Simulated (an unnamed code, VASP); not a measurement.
**Cu16CO (Cu(111)): VASP beside the unnamed code**

One calculation is typed for both programs; each brings its own data sets and cutoff. How far apart do they land?

Method: plane waves, with VASP 6.6.1 beside it; single point at PBE, in the unnamed code.

## 1. The structure

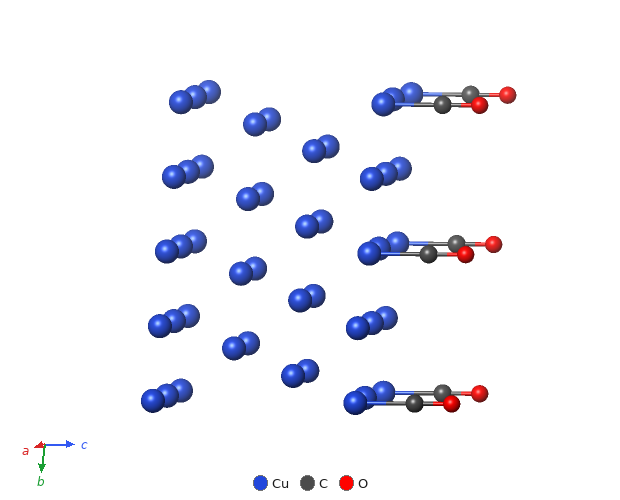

The cell as given, from the side, with the c axis across the page (copper blue, carbon dark grey, oxygen red). 1×2×1 cells are drawn. Some periodic images of atoms are drawn too.

The cell holds 18 atoms: 16 Cu, 1 C and 1 O. Its edges and angles: a = 5.142 Å, b = 5.142 Å, c = 21.298 Å, α = 90.0°, β = 90.0°, γ = 60.0°. It derives from Cu. As first built, before any earlier steps moved the atoms: 1 CO over ontop sites of a 2 x 2 cell of Cu(111). Vacuum lies along c.

## 2. VASP: single point, PBE

With cell and atoms fixed, the geometry can't cause a difference; cores, projectors, grids and the points listed under the comparison can.

Lines of VASP's logs that name or quote its potential files are left out.

File INCAR:

```
SYSTEM = Cu16CO
PREC = Normal
ENCUT = 440
EDIFF = 1E-06
NELM = 120
ISMEAR = 1
SIGMA = 0.15
LREAL = Auto
ALGO = Fast
GGA = PE
NBANDS = 115
LASPH = .TRUE.
LORBIT = 11
LWAVE = .FALSE.
LCHARG = .FALSE.
KPAR = 4
NCORE = 2
IDIPOL = 3
LDIPOL = .TRUE.
DIPOL = 0.5 0.5 0.528
LVHAR = .TRUE.
LVACPOTAV = .TRUE.
```

File POSCAR:

```
Cu16CO
1.0
    5.1420389737      0.0000000000      0.0000000000
    2.5710194868      4.4531363784      0.0000000000
    0.0000000000      0.0000000000     21.2976858615
Cu C O
16 1 1
Selective dynamics
Direct
    0.0000000000      0.0000000000      0.3521509400  F F F
    0.5000000000      0.0000000000      0.3521509400  F F F
    0.0000000000      0.5000000000      0.3521509400  F F F
    0.5000000000      0.5000000000      0.3521509400  F F F
    0.1666666700      0.1666666700      0.4507169800  F F F
    0.6666666700      0.1666666700      0.4507169800  F F F
    0.1666666700      0.6666666700      0.4507169800  F F F
    0.6666666700      0.6666666700      0.4507169800  F F F
    0.8351853611      0.3296292679      0.5477924771  T T T
    0.3333333300      0.3333333300      0.5469812143  T T T
    0.8351853611      0.8351853611      0.5477924771  T T T
    0.3296292679      0.8351853611      0.5477924771  T T T
    0.0000000000      0.0000000000      0.6493895387  T T T
    0.4996354327      0.0007291347      0.6426442623  T T T
    0.0007291347      0.4996354327      0.6426442623  T T T
    0.4996354327      0.4996354327      0.6426442623  T T T
    0.0000000000      0.0000000000      0.7363805180  T T T
    0.0000000000      0.0000000000      0.7907167643  T T T
```

File KPOINTS:

```
Automatic mesh
0
Gamma
6 6 1
0 0 0
```

The projector-augmented-wave data sets are Cu, C and O (PBE family, release 64).

On the command line:

```
$ mpirun -np 8 vasp_std
```

Numbers of over 12 decimals in the logs are rounded to 6 here.

What it wrote:

```text
[banner, memory and clock lines left out]
running    8 mpi-ranks, on    1 nodes
 distrk:  each k-point on    2 cores,    4 groups
 distr:  one band on    2 cores,    1 groups

 POSCAR found type information on POSCAR CuC O
 POSCAR found :  3 types and      18 ions
 LDA part: xc-table for (Slater+PW92), standard interpolation
 POSCAR, INCAR and KPOINTS ok, starting setup
 FFT: planning ... GRIDC
 FFT: planning ... GRID_SOFT
 FFT: planning ... GRID
 WAVECAR not read
 entering main loop
       N       E                     dE             d eps       ncg     rms          rms(c)
DAV:   1     0.177807638499E+04    0.17781E+04   -0.71905E+04  1610   0.187E+03
DAV:   2     0.216352139047E+03   -0.15617E+04   -0.15036E+04  1610   0.435E+02
DAV:   3    -0.524629779244E+02   -0.26882E+03   -0.24872E+03  2057   0.219E+02
DAV:   4    -0.848736680689E+02   -0.32411E+02   -0.30923E+02  2388   0.831E+01
DAV:   5    -0.863265870569E+02   -0.14529E+01   -0.13984E+01  2268   0.194E+01    0.327E+01
RMM:   6    -0.820306791352E+02    0.42959E+01   -0.18073E+02  1813   0.103E+02    0.206E+01
RMM:   7    -0.725596981833E+02    0.94710E+01   -0.40475E+01  1720   0.525E+01    0.542E+00
RMM:   8    -0.723775592042E+02    0.18214E+00   -0.30263E+00  1845   0.104E+01    0.511E+00
RMM:   9    -0.714870195354E+02    0.89054E+00   -0.10531E+00  1829   0.632E+00    0.182E+00
RMM:  10    -0.714936641255E+02   -0.66446E-02   -0.50234E-01  1858   0.461E+00    0.186E+00
RMM:  11    -0.714506074744E+02    0.43057E-01   -0.24202E-01  1809   0.300E+00    0.514E-01
RMM:  12    -0.714531212927E+02   -0.25138E-02   -0.96755E-02  2095   0.128E+00    0.358E-01
RMM:  13    -0.714519333005E+02    0.11880E-02   -0.14975E-02  1890   0.693E-01    0.215E-01
RMM:  14    -0.714513976063E+02    0.53569E-03   -0.70559E-03  2035   0.406E-01    0.130E-01
[...]
RMM:  24    -0.714515750170E+02   -0.10592E-04   -0.29578E-06  1249   0.879E-03    0.219E-03
RMM:  25    -0.714515802272E+02   -0.52102E-05   -0.10824E-06  1150   0.593E-03    0.143E-03
RMM:  26    -0.714515828916E+02   -0.26644E-05   -0.39813E-07  1080   0.363E-03    0.838E-04
RMM:  27    -0.714515910704E+02   -0.81788E-05   -0.38127E-07  1131   0.298E-03    0.905E-04
RMM:  28    -0.714515931556E+02   -0.20853E-05   -0.16294E-07  1074   0.232E-03    0.688E-04
RMM:  29    -0.714515946028E+02   -0.14472E-05   -0.88511E-08  1041   0.164E-03    0.665E-04
RMM:  30    -0.714515969127E+02   -0.23099E-05   -0.85518E-08  1073   0.162E-03    0.575E-04
RMM:  31    -0.714515974428E+02   -0.53012E-06   -0.40494E-08  1005   0.113E-03
|                                                                             |
|           W    W    AA    RRRRR   N    N  II  N    N   GGGG   !!!           |
|           W    W   A  A   R    R  NN   N  II  NN   N  G    G  !!!           |
|           W    W  A    A  R    R  N N  N  II  N N  N  G       !!!           |
|           W WW W  AAAAAA  RRRRR   N  N N  II  N  N N  G  GGG   !            |
|           WW  WW  A    A  R   R   N   NN  II  N   NN  G    G                |
|           W    W  A    A  R    R  N    N  II  N    N   GGGG   !!!           |
|                                                                             |
|     Did not find any points to average over, which means that no vacuum     |
|     field-free region was found. Please increase the size of  your cell     |
|     in the dimension of the dipole correction to obtain accurate            |
|     workfunction values.                                                    |
|                                                                             |

   1 F= -.71451597E+02 E0= -.71457766E+02  d E =0.185051E-01
```

From OUTCAR (step 2):

```text
ion  position               nearest neighbor table
   1  0.000  0.000  0.352-   7 2.57   6 2.57   5 2.57   3 2.57   3 2.57   4 2.57   4 2.57   2 2.57
                             2 2.57
   2  0.500  0.000  0.352-   8 2.57   5 2.57   6 2.57   4 2.57   4 2.57   3 2.57   3 2.57   1 2.57
                             1 2.57
   3  0.000  0.500  0.352-   5 2.57   8 2.57   7 2.57   1 2.57   1 2.57   2 2.57   2 2.57   4 2.57
                             4 2.57
   4  0.500  0.500  0.352-   6 2.57   7 2.57   8 2.57   2 2.57   2 2.57   1 2.57   1 2.57   3 2.57
                             3 2.57
   5  0.167  0.167  0.451-  10 2.53  12 2.54   9 2.54   3 2.57   2 2.57   1 2.57   7 2.57   7 2.57
                             8 2.57   8 2.57   6 2.57   6 2.57
   6  0.667  0.167  0.451-  10 2.53   9 2.54  11 2.54   4 2.57   1 2.57   2 2.57   8 2.57   8 2.57
                             7 2.57   7 2.57   5 2.57   5 2.57
   7  0.167  0.667  0.451-  10 2.53  12 2.54  11 2.54   1 2.57   4 2.57   3 2.57   5 2.57   5 2.57
                             6 2.57   6 2.57   8 2.57   8 2.57
   8  0.667  0.667  0.451-  11 2.55   9 2.55  12 2.55   2 2.57   3 2.57   4 2.57   6 2.57   6 2.57
                             5 2.57   5 2.57   7 2.57   7 2.57
   9  0.835  0.330  0.548-  16 2.51  15 2.51   6 2.54   5 2.54  11 2.54  12 2.54   8 2.55  10 2.57
                            10 2.57  11 2.60  12 2.60  13 2.61
  10  0.333  0.333  0.547-  14 2.52  15 2.52  16 2.52   5 2.53   7 2.53   6 2.53  12 2.57   9 2.57
                            11 2.57  11 2.57  12 2.57   9 2.57
  11  0.835  0.835  0.548-  15 2.51  14 2.51   6 2.54   7 2.54   9 2.54  12 2.54   8 2.55  10 2.57
                            10 2.57   9 2.60  12 2.60  13 2.61
  12  0.330  0.835  0.548-  16 2.51  14 2.51   7 2.54   5 2.54   9 2.54  11 2.54   8 2.55  10 2.57
                            10 2.57   9 2.60  11 2.60  13 2.61
  13  0.000  0.000  0.649-  17 1.85  15 2.58  14 2.58  16 2.58  16 2.58  15 2.58  14 2.58   9 2.61
                            12 2.61  11 2.61
  14  0.500  0.001  0.643-  11 2.51  12 2.51  10 2.52  16 2.57  15 2.57  13 2.58  13 2.58  16 2.58
                            15 2.58
  15  0.001  0.500  0.643-  11 2.51   9 2.51  10 2.52  14 2.57  16 2.57  13 2.58  13 2.58  14 2.58
                            16 2.58
  16  0.500  0.500  0.643-  12 2.51   9 2.51  10 2.52  14 2.57  15 2.57  13 2.58  13 2.58  14 2.58
                            15 2.58
  17  0.000  0.000  0.736-  18 1.16  13 1.85
  18  0.000  0.000  0.791-  17 1.16

  LATTYP: Found a hexagonal cell.
 ALAT       =     5.1420389736
 C/A-ratio  =     4.1418756199

 Subroutine GETGRP returns: Found  6 space group operations
 (whereof  6 operations were pure point group operations)

The static configuration has the point symmetry C_3v.

 Found      7 irreducible k-points:

   k-points           NKPTS =      7   k-points in BZ     NKDIM =      7   number of bands    NBANDS=    115

   dimension x,y,z NGX =    28 NGY =   28 NGZ =  112
   dimension x,y,z NGXF=    56 NGYF=   56 NGZF=  224

   ENCUT  =  440.0 eV  32.34 Ry    5.69 a.u.   8.79  8.79 36.43*2*pi/ulx,y,z

   NELECT =     186.0000    total number of electrons

 k-points in reciprocal lattice and weights: Automatic mesh
   0.00000000  0.00000000  0.00000000       0.028
   0.16666667  0.00000000  0.00000000       0.167
   0.33333333  0.00000000  0.00000000       0.167
   0.50000000  0.00000000  0.00000000       0.083
   0.33333333  0.16666667  0.00000000       0.167
   0.50000000  0.16666667  0.00000000       0.333
  -0.33333333  0.33333333  0.00000000       0.056

 dipolmoment           0.000000      0.000000     -0.003993 electrons x Angstroem

 average (electrostatic) potential at core
       1 -70.5636       2 -70.5819       3 -70.5819       4 -70.5819       5 -70.7751
       6 -70.7751       7 -70.7751       8 -70.8043       9 -70.7522      10 -70.7862
      11 -70.7522      12 -70.7522      13 -71.5871      14 -70.5731      15 -70.5731
      16 -70.5731      17 -57.3155      18 -78.3287

 E-fermi :   0.4166

 k-point     1 :       0.0000    0.0000    0.0000
  band No.  band energies     occupation
    ...
     88      -0.9227      2.00000
     89      -0.2778      2.00000
     90       0.0601      2.00395
     91       0.0601      2.00395
     92       0.1925      2.05580
     93       0.9103     -0.00003
     94       0.9103     -0.00003
     95       1.1877     -0.00000
     96       1.4059     -0.00000
     97       1.5163     -0.00000
    ...

 k-point     2 :       0.1667    0.0000    0.0000
  band No.  band energies     occupation
    ...
     89      -0.8386      2.00000
     90      -0.2608      2.00000
     91       0.0979      2.01047
     92       0.1708      2.04256
     93       0.2290      2.07072
     94       0.7374     -0.00995
     95       0.7739     -0.00386
     96       0.9945     -0.00000
     97       1.5969     -0.00000
     98       1.6626     -0.00000
    ...

 k-point     3 :       0.3333    0.0000    0.0000
  band No.  band energies     occupation
    ...
     89      -1.0165      2.00000
     90      -0.7903      2.00000
     91       0.0134      2.00096
     92       0.2400      2.07018
     93       0.2482      2.06723
     94       0.6961     -0.02426
     95       0.7030     -0.02119
     96       0.9857     -0.00000
     97       1.7604     -0.00000
     98       1.7702     -0.00000
    ...

  Total       -3.7696891     -3.7696891     -1.4763221      0.0000000     -0.0000000      0.0000000
  in kB      -12.3846101    -12.3846101     -4.8501809      0.0000000     -0.0000000      0.0000000
  external PRESSURE =      -9.8731337 kB  Pullay stress =       0.0000000 kB

  energy-cutoff  :      440.00
  volume of cell :      487.68
      direct lattice vectors                 reciprocal lattice vectors
     5.142038974  0.000000000  0.000000000     0.194475383 -0.112280415  0.000000000
     2.571019487  4.453136378  0.000000000     0.000000000  0.224560830  0.000000000
     0.000000000  0.000000000 21.297685861     0.000000000  0.000000000  0.046953458

 POSITION                                       TOTAL-FORCE (eV/Angst)
 -----------------------------------------------------------------------------------
      0.00000      0.00000      7.50000         0.000000      0.000000      0.115470
      2.57102      0.00000      7.50000        -0.000000      0.021787      0.057020
      1.28551      2.22657      7.50000         0.018868     -0.010893      0.057020
      3.85653      2.22657      7.50000        -0.018868     -0.010893      0.057020
      1.28551      0.74219      9.59923         0.012862      0.007426     -0.140604
      3.85653      0.74219      9.59923        -0.012862      0.007426     -0.140604
      2.57102      2.96876      9.59923         0.000000     -0.014852     -0.140604
      5.14204      2.96876      9.59923         0.000000      0.000000      0.006576
      5.14204      1.46788     11.66671         0.000000     -0.012386      0.022892
      2.57102      1.48438     11.64943         0.000000      0.000000      0.017782
      6.44183      3.71919     11.66671         0.010726      0.006193      0.022892
      3.84224      3.71919     11.66671        -0.010726      0.006193      0.022892
      0.00000      0.00000     13.83049         0.000000      0.000000      0.017554
      2.57102      0.00325     13.68684         0.000000     -0.003720     -0.007741
      1.28832      2.22494     13.68684        -0.003221      0.001860     -0.007741
      3.85372      2.22494     13.68684         0.003221      0.001860     -0.007741
      0.00000      0.00000     15.68320         0.000000      0.000000      0.027913
      0.00000      0.00000     16.84044         0.000000      0.000000      0.020008
 -----------------------------------------------------------------------------------
    total drift:                               -0.000149     -0.000086     -0.023806

  FREE ENERGIE OF THE ION-ELECTRON SYSTEM (eV)
  ---------------------------------------------------
  free  energy   TOTEN  =       -71.4515974428 eV

  energy  without entropy=      -71.4701025452  energy(sigma->0) =      -71.45776581

 vacuum level on the upper side and lower side of the slab         5.206         5.236

 total charge
# of ion       s       p       d       tot
------------------------------------------
    1        0.449   0.281   9.184   9.914
    2        0.443   0.281   9.188   9.912
    3        0.443   0.281   9.188   9.912
    4        0.443   0.281   9.188   9.912
    5        0.442   0.371   9.179   9.992
    6        0.442   0.371   9.179   9.992
    7        0.442   0.371   9.179   9.992
    8        0.436   0.371   9.176   9.983
    9        0.440   0.383   9.177  10.000
   10        0.447   0.383   9.180  10.009
   11        0.440   0.383   9.177  10.000
   12        0.440   0.383   9.177  10.000
   13        0.448   0.491   9.117  10.055
   14        0.449   0.293   9.201   9.943
   15        0.449   0.293   9.201   9.943
   16        0.449   0.293   9.201   9.943
   17        0.983   1.520   0.000   2.503
   18        1.631   3.528   0.000   5.159
--------------------------------------------------
tot          9.715  10.560 146.892 167.166

[... 3 further parts left out ...]
```

This run has no spin polarisation, although Cu can carry a moment.

[end of part 1 of 2]

[Lines on the potential files, build, host, timing and source positions are cut from VASP's logs without a mark.]

[Logs are printed without paths, hosts, clocks, repeated set-up lines and the standing remarks that a program may print on its own settings, such as how far it seeks lower states.]

[Hosts, paths, dates, database ids (printed as entryN), source tags and the programs' standing remarks are cut or masked in the printed files.]
